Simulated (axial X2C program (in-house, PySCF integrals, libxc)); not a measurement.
# Relativistic diatomic calculation for BiBr⁺

BiBr⁺, single determinant with M_S = 1/2 and |Λ| = 1. Computed at this level: HF, spin-free X2C-1e, Bi dyall-cv3z, Br dyall-cv3z (cores contracted) (axial X2C program (in-house, PySCF integrals, libxc)).

## Input
```
{"zs": [83, 35], "q": 1, "bas": ["dyall-cv3z", "dyall-cv3z"], "levels": ["PBE0", "HF", "PBE50"], "cc": true, "r0": 2.65, "thr": -1.0, "nmax": 90, "npts": 10, "nst": 2, "ntry": 6}
```

The line is the task of a batch: nuclear charges, charge, bases, the levels to run, a first guess of the distance and further settings. This report covers HF without spin-orbit coupling. The log is that of the reference distance 2.5 Å.

Hardware: 1 thread of Arm Neoverse V2, 24 GiB of memory available, shared host.

Launched within a batch (the task file carries these settings):
```bash
python <driver script> task.json out
```

## Output
```
spin-free X2C-1e  HF
basis functions 257  fitting functions 1434  grid points 5802
iter        total energy     max residual
   1     -24133.690183171     6.46e-01
   2     -24133.737633113     1.39e-02
   3     -24133.739260824     2.52e-02
   4     -24133.739673761     3.76e-03
   5     -24133.739738191     1.88e-03
   6     -24133.739755399     1.35e-03
   7     -24133.739757713     1.64e-04
   8     -24133.739758294     2.10e-04
   9     -24133.739758502     1.51e-04
  10     -24133.739758592     3.87e-05
  11     -24133.739758610     2.38e-05
  12     -24133.739758612     7.53e-06
  13     -24133.739758612     1.36e-06
converged
one-electron -34259.67742494  Coulomb 9999.68754770  exact exchange -488.65380047  xc functional 0.00000000  nuclear repulsion 614.90391909
correlated 11  virtual 263  natural virtual 90  E(MP2) -0.230062863  MP2 remainder -0.007387760
iter   CCSD correlation   residual
   1     -0.236225620   1.18e-01
   2     -0.241903227   5.24e-02
   3     -0.244287642   2.47e-02
   4     -0.244348960   1.10e-02
   5     -0.244461338   4.52e-03
   6     -0.244474510   1.62e-03
   7     -0.244473080   4.40e-04
   8     -0.244476714   1.75e-04
   9     -0.244474532   8.59e-05
  10     -0.244474736   4.23e-05
  11     -0.244474238   2.15e-05
  12     -0.244474298   9.24e-06
  13     -0.244474291   3.88e-06
(T) -0.011768348662484497  T1 0.0345  D1 0.0681  max T2 0.087
```

## The points of the curve

```
R (Å)    E (hartree)  dipole (D; origin at the first atom, positive when the second is positive)  highest filled (eV)  lowest empty (eV)
2.350  −24133.734967                                                                        0.76               −14.41              −7.25
2.425  −24133.739393                                                                        0.40               −14.55              −7.38
2.500  −24133.739759                                                                        0.06               −14.68              −7.51
2.587  −24133.736427                                                                       −0.32               −14.82              −7.64
2.675  −24133.730259                                                                       −0.66               −14.95              −7.77
```

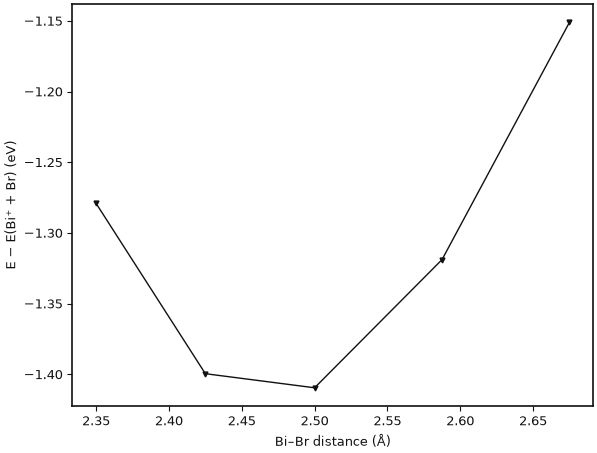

**Figure 1.** Energy at 5 bond lengths, for one set of occupations held fixed; the line joins the points. A polynomial of degree 3 through 5 points gives rₑ = 2.469 Å, ωₑ = 279.0 cm⁻¹ and Bₑ = 0.04826 cm⁻¹. The minimum lies 1.42 eV below Bi⁺ + Br, each computed as one determinant at the same level.

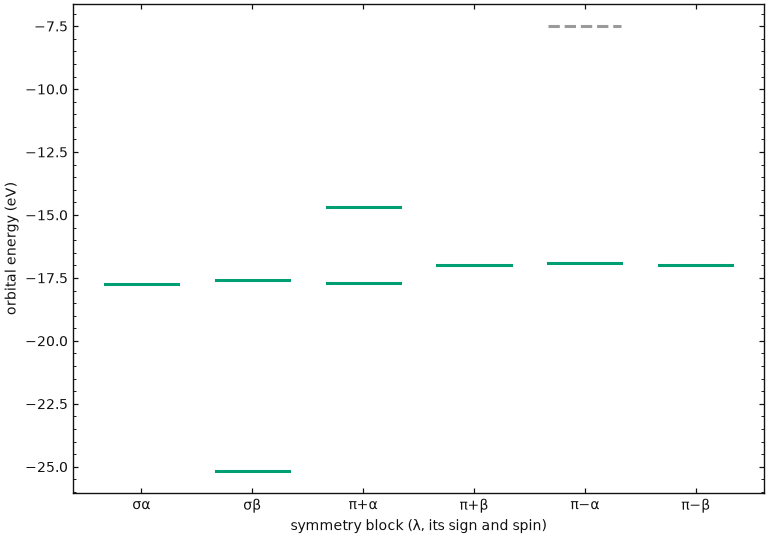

**Figure 2.** Orbital energies near the frontier at 2.50 Å, filled (solid) and empty (dashed); a label such as π−α means λ = −1 and α spin. The highest filled orbital (π+α; 75 % Bi p, 22 % Br p) lies at −14.68 eV, the lowest empty one (π−α; 88 % Bi p, 9 % Br p) at −7.51 eV.

## Results in brief

- outcome: converged
- bond length rₑ: 2.469 Å
- ωₑ: 279.0 cm⁻¹
- energy at the minimum: −24133.74003 hartree
- depth below the fragments: 1.42 eV
- largest ⟨S²⟩ along the curve: 0.77
- wall time: 4.9 s
- peak memory: 0.83 GiB

## Remarks

Hartree–Fock lacks correlation, so it usually binds too weakly. Limits: 5 of the 10 points asked for were kept.
